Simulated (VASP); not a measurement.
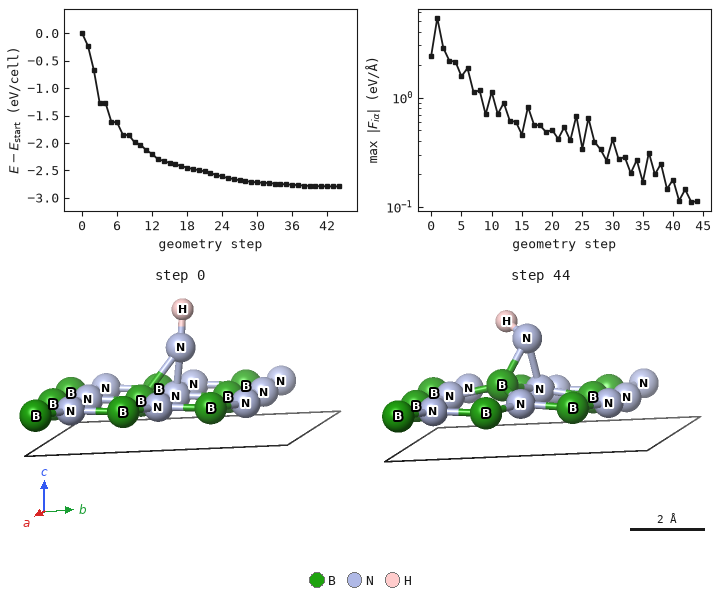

First and last geometry of a relaxation of a slab of composition B$_{9}$HN$_{10}$, with the history of the run. A ball-and-stick model of the cell of the calculation, outlined in the plane, without the vacuum (origin shifted), seen slightly off an axis.

The run lets the atoms move in a fixed cell.

The calculation used VASP, Kohn-Sham DFT of a periodic cell, PBE with D3(BJ), VASP PAW PBE potentials, recommended.

Input file:
```
SYSTEM = B9HN10
PREC = Accurate
ENCUT = 520
EDIFF = 1E-7
ISMEAR = -1
SIGMA = 0.05
LREAL = Auto
LASPH = .True.
NELM = 100
ALGO = Fast
ISIF = 2
LWAVE = .False.
LCHARG = .False.
GGA = PE
IVDW = 12
IBRION = 2
NSW = 45
EDIFFG = -0.08
```

Command:
```bash
cat potpaw_PBE.64/B/POTCAR potpaw_PBE.64/N/POTCAR potpaw_PBE.64/H/POTCAR > POTCAR
mpirun -np 1 vasp_std > vasp.out
```

Did the run converge, and what did it change?

Answer. The relaxation stopped without meeting its thresholds, so the last structure isn't shown to be converged. The H atom moves most relative to the layer's centre: 1.24 Å at 71° to the normal (−c side). By element the largest moves are H 1.24 Å, N 0.44 Å, B 0.43 Å. The cell doesn't change. Near-neighbour distances that change, for instance: B–N 1.893 → 2.422 Å, B–N 1.863 → 1.525 Å, N–N 1.443 → 1.574 Å, B–N 1.449 → 1.575 Å. Bond angles that change, for instance: N–N–H 157.6° → 102.7°, B–N–H 142.3° → 112.0°, B–N–N 81.7° → 104.8°. The energy falls by 2.793 eV per cell of the calculation in 44 geometry steps. The largest force component goes from 2.4 to 0.11 eV/Å. It ran on 1 thread of Intel(R) Xeon(R) 6975P-C (Granite Rapids), with other jobs on the host.

The PBE+D3(BJ) relaxation behind this (20 atoms in its input) lasted 56 min of wall time on one MPI rank of Intel Xeon 6975P-C (Granite Rapids). The machine was shared with other jobs.
